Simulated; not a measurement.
# SrHfGa3 (element-swapped structure): how the settings move a single-point run

How sensitive is a single-point run of SrHfGa3 (element-swapped structure) to its settings? A reference run comes first, then four runs with altered input.

Program: an electronic-structure code. Level of theory: reference: DFT r2SCAN+U, plane waves, PAW, scalar-relativistic, no spin polarisation. These are calculated values, not measurements.

### Step 1. Starting point

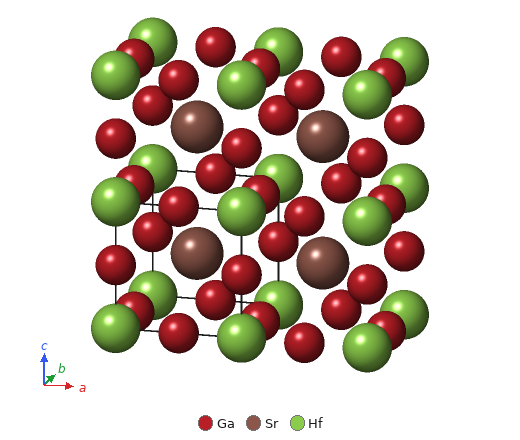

The starting structure, seen slightly off an axis (gallium red, strontium brown, hafnium green). 2×1×2 cells are drawn. Atoms on the faces are drawn again on the opposite ones.

As a file:

```cif
data_structure
_symmetry_space_group_name_H-M 'Pm-3m'
_symmetry_Int_Tables_number 221
_cell_length_a 4.6376
_cell_length_b 4.6376
_cell_length_c 4.6376
_cell_angle_alpha 90.000
_cell_angle_beta 90.000
_cell_angle_gamma 90.000
_cell_volume 99.74
loop_
_atom_site_label
_atom_site_type_symbol
_atom_site_symmetry_multiplicity
_atom_site_Wyckoff_symbol
_atom_site_fract_x
_atom_site_fract_y
_atom_site_fract_z
_atom_site_occupancy
Ga1 Ga 3 d 0.50000 0.00000 0.00000 1
Sr1 Sr 1 b 0.50000 0.50000 0.50000 1
Hf1 Hf 1 a 0.00000 0.00000 0.00000 1
```

### Step 2. Baseline

File input.yaml:

```yaml
crystal:
  lattice:
    - [4.637572, 0.0, 0.0]
    - [0.0, 4.637572, 0.0]
    - [0.0, 0.0, 4.637572]
  atoms:
    - { symbol: Ga, position: [0.5, 0.0, 0.0] }
    - { symbol: Ga, position: [0.0, 0.5, 0.0] }
    - { symbol: Ga, position: [0.0, 0.0, 0.5] }
    - { symbol: Sr, position: [0.5, 0.5, 0.5] }
    - { symbol: Hf, position: [0.0, 0.0, 0.0] }
  symmetry: { tolerance: 0.0003 }
kpoints:
  mp_grid: { grid: [4, 4, 4], shift: [0, 0, 0] }
magnetization:
  spin_polarized: false
scf:
  occupations: { method: cold, width: 0.2156 }
hamiltonian:
  pseudopotentials: { kind: paw }
  xc: r2scan
  hubbard:
    projectors: all-electron-ortho-atomic
    sites: [{ species: Ga, l: d, u_eff: 6.0 }]
basis:
  ecutwfc: 500
output:
  forces: true
  stress: true
  eigenvalues: true
```

Run with:

```sh
> dft run input.yaml --threads 1 --pin off --max-ram 2560MiB --backend cpu --events-out ev --progress --plain --runs-dir out
```

Standard output (excerpt; [...] marks lines left out):

```text
Warning: RAYON_NUM_THREADS=1 ignored (pool sized by the plan → 1); use --threads N
Ga: projections on atomic orbitals take those of the free atom [Ar] 3d10 4s2 4p1, of charge +0.00 (hamiltonian.pseudopotentials.projection_atoms); the dataset's partial waves leave at most 1.1e-6 of an orbital's norm unspanned inside its sphere
Sr: projections on atomic orbitals take those of the free atom [Ar 3d10] 4s2 4p6 5s2, of charge +0.00 (hamiltonian.pseudopotentials.projection_atoms); the dataset's partial waves leave at most 2.8e-6 of an orbital's norm unspanned inside its sphere
Hf: projections on atomic orbitals take those of the free atom [Kr 4d10] 4f14 5s2 5p6 5d2 6s2, of charge +0.00 (hamiltonian.pseudopotentials.projection_atoms); the dataset's partial waves leave at most 4.9e-5 of an orbital's norm unspanned inside its sphere
[...]
Pseudopotentials: kind: paw
Pseudopotential: Ga, paw, valence charge 13, recommended cutoff 500 eV (meta_gga), Ga.paw
Pseudopotential: Sr, paw, valence charge 10, recommended cutoff 500 eV (meta_gga), Sr.paw
Pseudopotential: Hf, paw, valence charge 26, recommended cutoff 500 eV (meta_gga), Hf.paw
Functional definition: r2SCAN
[...]
Crystal: 5 atoms, lattice volume = 99.741 Å³
Basis set: ecut = 500 eV, 2517 PW (Γ), exchange–correlation on 144×144×144 points (64 copies of the dense FFT grid, shifted against one another)
Bands: 45, of which v1, the nominal top of the filled ones, is band 38 counted from 1 (37 counted from 0)
Symmetry: 48 space group operations
Space group: Pm-3m (ITA 221), of the structure as read, at distance tolerance 1.4e-3 Å
k-points: 10 of 64
[...]
SCF iter   1: F=—  HF=-30658.446276 eV  |F-HF|=—  |Δ(HF+E_count)|=         —  Δρ=7.04e-2  dr2=1.16e1  dr2_τ=5.57e-1  ethr=3.10e-3  ⟨swp⟩=7.2  Hψ=1776  notcnv=0
[...]
SCF iter  10: F=-30656.276387 eV  HF=-30656.276387 eV  |F-HF|=1.58e-8  |Δ(HF+E_count)|=   4.23e-7  S|Δr|=    0.00e0  Δρ=6.32e-6  dr2=5.58e-8  dr2_τ=1.95e-9  ethr=1.33e-10  ⟨swp⟩=12.4  Hψ=2305  notcnv=0
[...]
SCF converged after 10 iterations
Stability not checked: this state was not tested for a lower state beside it, because cold or Methfessel-Paxton smearing, or corrected tetrahedra, fill the levels in a way that the test cannot read (fill_not_monotonic; see scf.lower_state_search)
Free energy (F): -30656.276387 eV
[...]
E sigma→0 (E₀):  -30656.282038 eV
Entropy (-TS):   0.016953 eV (3.391 meV/atom)
Fermi energy:    12.301183 eV
[...]
--- Forces (eV/Å), atoms counted from 1 ---
  atom   1  Ga    -0.00000000    -0.00000000     0.00000000
  atom   2  Ga     0.00000000    -0.00000000     0.00000000
  atom   3  Ga     0.00000000    -0.00000000     0.00000000
  atom   4  Sr     0.00000000    -0.00000000    -0.00000000
  atom   5  Hf    -0.00000000     0.00000000     0.00000000
[...]
--- Stress (GPa, compression-positive) ---
       29.038749       0.000000       0.000000
        0.000000      29.038749       0.000000
        0.000000       0.000000      29.038749
  P = ⅓ Tr σ = 29.0387 GPa (290.387 kbar)
--- Band table (eV; the first three rows and the last of 10) ---
[...]
Occupation matrices written to <dir>
```

It took 12 s on 1 thread of Arm Neoverse V2, shared host; peak memory 0.65 GiB.

### Step 3. Changing settings: ecutwfc 51.4 Ry

input.yaml, as its differences from that of step 2:

```diff
@@ -25,3 +25,3 @@
 basis:
-  ecutwfc: 500
+  ecutwfc: "51.4 Ry"
 output:
```

Run with:

```sh
> dft run input.yaml --threads 1 --pin off --max-ram 2560MiB --backend cpu --events-out ev --progress --plain --runs-dir out
```

Standard output:

```text
Warning: RAYON_NUM_THREADS=1 ignored (pool sized by the plan → 1); use --threads N
Ga: projections on atomic orbitals take those of the free atom [Ar] 3d10 4s2 4p1, of charge +0.00 (hamiltonian.pseudopotentials.projection_atoms); the dataset's partial waves leave at most 1.1e-6 of an orbital's norm unspanned inside its sphere
Sr: projections on atomic orbitals take those of the free atom [Ar 3d10] 4s2 4p6 5s2, of charge +0.00 (hamiltonian.pseudopotentials.projection_atoms); the dataset's partial waves leave at most 2.8e-6 of an orbital's norm unspanned inside its sphere
Hf: projections on atomic orbitals take those of the free atom [Kr 4d10] 4f14 5s2 5p6 5d2 6s2, of charge +0.00 (hamiltonian.pseudopotentials.projection_atoms); the dataset's partial waves leave at most 4.9e-5 of an orbital's norm unspanned inside its sphere
Engine: dft, aarch64-unknown-linux-gnu
[... 5 set-up lines as earlier in the session ...]
  parameter k0 = 0.174
  parameter k1 = 0.065
  parameter a1 = 4.9479
  exchange = r2scan_x(k0 = k0, k1 = k1, a1 = a1)
  correlation = r2scan_c
Crystal: 5 atoms, lattice volume = 99.741 Å³
Basis set: ecut = 699.3326265218916 eV, 4139 PW (Γ), exchange–correlation on 160×160×160 points (64 copies of the dense FFT grid, shifted against one another)
Bands: 45, of which v1, the nominal top of the filled ones, is band 38 counted from 1 (37 counted from 0)
[... 2 set-up lines as earlier in the session ...]
k-points: 10 of 64
Non-local potential: Ga, projectors of the file, l = 0: 2, l = 1: 2, l = 2: 3, l = 3: 1
Non-local potential: Sr, projectors of the file, l = 0: 3, l = 1: 2, l = 2: 2
Non-local potential: Hf, projectors of the file, l = 0: 3, l = 1: 2, l = 2: 2, l = 3: 3
PAW form: soft (Blöchl's): semilocal exchange-correlation on the pseudo side does not see the compensation charge
PAW frozen core: Ga, regenerated for the run's functional (the file was generated under x = pbe(κ = 0.804, μ = 0.2195149727645171), c = pbe(β = 0.06672455060314922))
PAW frozen core: Sr, regenerated for the run's functional (the file was generated under x = pbe(κ = 0.804, μ = 0.2195149727645171), c = pbe(β = 0.06672455060314922))
PAW frozen core: Hf, regenerated for the run's functional (the file was generated under x = pbe(κ = 0.804, μ = 0.2195149727645171), c = pbe(β = 0.06672455060314922))
PAW one-centre angular grid: Ga, 590 points (default); XC on 160 Gauss nodes
PAW one-centre angular grid: Sr, 302 points (default); XC on 160 Gauss nodes
PAW one-centre angular grid: Hf, 974 points (default); XC on 160 Gauss nodes
Initial density: superposition of atomic densities (chi_scale 0.1, normalization cell, long waves kept (reshape's long-wave potential 0.00 eV rms))
Initial wavefunctions: pseudopotential atomic-orbital guess
Functional: x = r2scan, c = r2scan; τ floored in thin density (d = 2e-4 eV/Å³)
SCF iter   1: F=—  HF=-30658.452931 eV  |F-HF|=—  |Δ(HF+E_count)|=         —  Δρ=7.03e-2  dr2=1.16e1  dr2_τ=5.54e-1  ethr=3.10e-3  ⟨swp⟩=7.5  Hψ=1922  notcnv=0
preconditioner: auto → Kerker (q_TF=auto, 2.602 Å⁻¹)  [metal: Δε(μ)=0.182 eV  Ē_g=15.954 eV  σ=0.216 eV  W_gap=0.36  n_scr=26 (ndim 8)  ℏωp=30.0 eV  f_vac=0.000  D(μ)=2.83/eV (n_scr^D=18)]
SCF iter   2: F=—  HF=-30656.394297 eV  |F-HF|=—  |Δ(HF+E_count)|=    2.06e0  S|Δr|=    0.00e0  Δρ=2.77e-2  dr2=1.41e0  dr2_τ=1.69e-1  ethr=3.10e-3  ⟨swp⟩=3.4  Hψ=921  notcnv=0  defer=17
preconditioner: auto → Resta (q_TF=auto, 2.602 Å⁻¹)  ε∞=4.2  [insulator: Δε(μ)=0.267 eV  Ē_g=17.638 eV  σ=0.216 eV  W_gap=0.77  n_scr=26 (ndim 8)  ℏωp=31.3 eV  f_vac=0.000  D(μ)=2.19/eV (n_scr^D=18)  ε∞_Penn≈4.2]
SCF iter   3: F=—  HF=-30656.345988 eV  |F-HF|=—  |Δ(HF+E_count)|=   4.83e-2  S|Δr|=    0.00e0  Δρ=1.45e-2  dr2=3.77e-1  dr2_τ=1.29e-2  ethr=1.87e-3  ⟨swp⟩=2.8  Hψ=855  notcnv=0  defer=17
SCF iter   4: F=—  HF=-30656.256507 eV  |F-HF|=—  |Δ(HF+E_count)|=   8.95e-2  S|Δr|=    0.00e0  Δρ=6.41e-3  dr2=5.21e-2  dr2_τ=1.38e-3  ethr=5.03e-4  ⟨swp⟩=2.5  Hψ=870  notcnv=0  defer=17
SCF iter   5: F=—  HF=-30656.284930 eV  |F-HF|=—  |Δ(HF+E_count)|=   2.84e-2  S|Δr|=    0.00e0  Δρ=2.93e-3  dr2=7.08e-3  dr2_τ=5.00e-4  ethr=6.94e-5  ⟨swp⟩=2.1  Hψ=875  notcnv=0  defer=18
SCF iter   6: F=—  HF=-30656.282603 eV  |F-HF|=—  |Δ(HF+E_count)|=   2.33e-3  S|Δr|=    0.00e0  Δρ=8.89e-4  dr2=1.59e-3  dr2_τ=1.01e-4  ethr=9.43e-6  ⟨swp⟩=2.0  Hψ=803  notcnv=0  defer=18
SCF iter   7: F=—  HF=-30656.281980 eV  |F-HF|=—  |Δ(HF+E_count)|=   6.23e-4  S|Δr|=    0.00e0  Δρ=3.41e-4  dr2=1.27e-4  dr2_τ=2.15e-6  ethr=2.12e-6  ⟨swp⟩=2.0  Hψ=802  notcnv=0  defer=18
SCF iter   8: F=—  HF=-30656.282084 eV  |F-HF|=—  |Δ(HF+E_count)|=   1.04e-4  S|Δr|=    0.00e0  Δρ=9.36e-5  dr2=8.49e-6  dr2_τ=2.61e-6  ethr=1.69e-7  ⟨swp⟩=2.1  Hψ=830  notcnv=0  defer=18
SCF iter   9: F=—  HF=-30656.282091 eV  |F-HF|=—  |Δ(HF+E_count)|=   6.66e-6  S|Δr|=    0.00e0  Δρ=2.14e-5  dr2=5.17e-7  dr2_τ=2.24e-7  ethr=1.13e-8  ⟨swp⟩=2.0  Hψ=820  notcnv=0  defer=18
SCF iter  10: F=—  HF=-30656.282091 eV  |F-HF|=—  |Δ(HF+E_count)|=   4.89e-7  S|Δr|=    0.00e0  Δρ=7.40e-6  dr2=5.75e-8  dr2_τ=5.21e-9  ethr=1.33e-10  ⟨swp⟩=13.5  Hψ=2701  notcnv=0
SCF iter  11: F=-30656.282091 eV  HF=-30656.282091 eV  |F-HF|=2.59e-9  |Δ(HF+E_count)|=   3.79e-8  S|Δr|=    0.00e0  Δρ=1.76e-6  dr2=3.88e-9  dr2_τ=2.21e-10  ethr=7.66e-11  ⟨swp⟩=4.9  Hψ=1795  notcnv=0
SCF 1 converged in 11 iterations: F = -30656.282091 eV  dr2 = 3.88e-9
SCF converged after 11 iterations
Stability not checked: this state was not tested for a lower state beside it, because cold or Methfessel-Paxton smearing, or corrected tetrahedra, fill the levels in a way that the test cannot read (fill_not_monotonic; see scf.lower_state_search)
Free energy (F): -30656.282091 eV
Harris-Foulkes:  -30656.282091 eV  (|F-HF|=2.59e-9)
Internal energy: -30656.299040 eV  (E = F + TS)
E sigma→0 (E₀):  -30656.287741 eV
Entropy (-TS):   0.016948 eV (3.390 meV/atom)
Fermi energy:    12.300614 eV
--- Per-component energies (eV) ---
  E_band       = -288.574360
  E_kinetic    = 1046.809855
  E_local      = -13813.391341  (includes V_loc(G=0)·N_el)
  E_nonlocal   = 221.998359
  E_hartree    = 6427.058917
  E_xc         = -648.795164
  E_vxc        = -671.725471  (∫ρ·V_xc dr)
  E_hubbard    = 0.164098  (on-site DFT+U / exact-exchange correction)
  E_vhub       = -89.507251  (the Hubbard potential's part of the band-sum identity)
  E_paw        = -15665.003542  (= ΣΔE_a)
  E_vpaw       = 127.599092  (= ΣTr[D̂ρ^β])
  E_aug_tail   = -0.000007  (compensation charges beyond the density's cutoff)
  E_vtau       = 35.526145  (kinetic-family band-sum trace: ∫τ·v_τ [+ j·A + Jᵃ·Aᵃ] dr)
  E_ewald      = -8223.356490
  E_core_change = -1.783724  (= ΣΔE_core)
  E_smearing   = 0.016948  (= −TS)
  E_closure    = 0.000000  (closes the sum)
  Σ components = -30656.282091   (vs F -30656.282091, Δ=0.00e0)
--- Forces (eV/Å), atoms counted from 1 ---
  atom   1  Ga     0.00000000    -0.00000000     0.00000000
  atom   2  Ga     0.00000000    -0.00000000     0.00000000
  atom   3  Ga     0.00000000     0.00000000    -0.00000000
  atom   4  Sr     0.00000000     0.00000000    -0.00000000
  atom   5  Hf    -0.00000000    -0.00000000     0.00000000
  max |Σ_I F_I| component: 2.83e-29 eV/Å
--- Stress (GPa, compression-positive) ---
       29.036954       0.000000       0.000000
        0.000000      29.036954       0.000000
        0.000000       0.000000      29.036954
  P = ⅓ Tr σ = 29.0370 GPa (290.370 kbar)
--- Band table (eV; the first three rows and the last of 10) ---
  k-point 0: bands = ["-49.7242", "-23.6879", "-18.1614", "-18.1614", "-18.1614", "-5.6420", "-5.6420", "-5.6184", "-5.5726", "-5.5726", "-5.5726", "-5.3608", "-5.3608", "-5.3459", "-5.3459", "-5.3459", "-5.3274", "-5.3274", "-5.3274", "-5.2428", "-5.1449", "-5.1449", "-5.1449", "1.8037", "1.8037", "1.8037", "1.8216", "1.8216", "1.8216", "1.8390", "2.8930", "7.0421", "7.0421", "11.6587", "11.6587", "11.6587", "13.8335", "13.8335", "13.8335", "15.8160", "15.8160", "15.8160", "15.8290", "15.8290", "17.4653"]
  k-point 1: bands = ["-49.7226", "-23.6868", "-18.2115", "-18.1632", "-18.1632", "-5.6503", "-5.6406", "-5.5701", "-5.5451", "-5.5451", "-5.5184", "-5.4065", "-5.4065", "-5.3735", "-5.3679", "-5.3679", "-5.3459", "-5.3439", "-5.3303", "-5.2560", "-5.1531", "-5.0553", "-5.0553", "1.8056", "1.8056", "1.8096", "1.8215", "1.8265", "1.8265", "1.8391", "3.4197", "6.7636", "7.2053", "11.1410", "11.5698", "11.5698", "12.6850", "12.6850", "13.4252", "14.0161", "16.0229", "17.2413", "17.2532", "17.2532", "17.5159"]
  k-point 2: bands = ["-49.7209", "-23.6856", "-18.2609", "-18.1650", "-18.1650", "-5.6778", "-5.6394", "-5.5676", "-5.5139", "-5.5139", "-5.4401", "-5.4401", "-5.4104", "-5.4104", "-5.4062", "-5.3852", "-5.3458", "-5.3332", "-5.3190", "-5.2776", "-5.1578", "-4.9944", "-4.9944", "1.8067", "1.8067", "1.8161", "1.8215", "1.8324", "1.8324", "1.8393", "4.2769", "6.0088", "7.3957", "11.1930", "11.6404", "11.6404", "11.8611", "11.8611", "12.4431", "14.2461", "14.5342", "16.9640", "18.0308", "18.0308", "18.3421"]
  k-point 9: bands = ["-49.7159", "-23.6825", "-18.2684", "-18.2684", "-18.2684", "-5.4909", "-5.4909", "-5.4909", "-5.4642", "-5.4642", "-5.4642", "-5.3798", "-5.3688", "-5.3688", "-5.3688", "-5.3045", "-5.3045", "-5.2811", "-5.2811", "-5.2811", "-5.2004", "-5.2004", "-5.2004", "1.8240", "1.8240", "1.8240", "1.8400", "1.8400", "1.8400", "1.8400", "7.2451", "7.2451", "7.2451", "8.7281", "9.3963", "9.3963", "9.3963", "11.8127", "11.8127", "16.1344", "18.2209", "18.2209", "18.2209", "18.4601", "18.4601"]
Occupation matrices written to <dir>
```

Wall time 18 s (1 thread of Arm Neoverse V2, shared host); peak memory 0.79 GiB.

Changing the cutoff moves the energy by -1.1 meV/atom. More plane waves (699.333 against 500 eV) lower the energy, so the reference carries about that much basis error. Cost: 11 SCF cycles against 10, 18 s against 12 s.

[end of part 1 of 2]
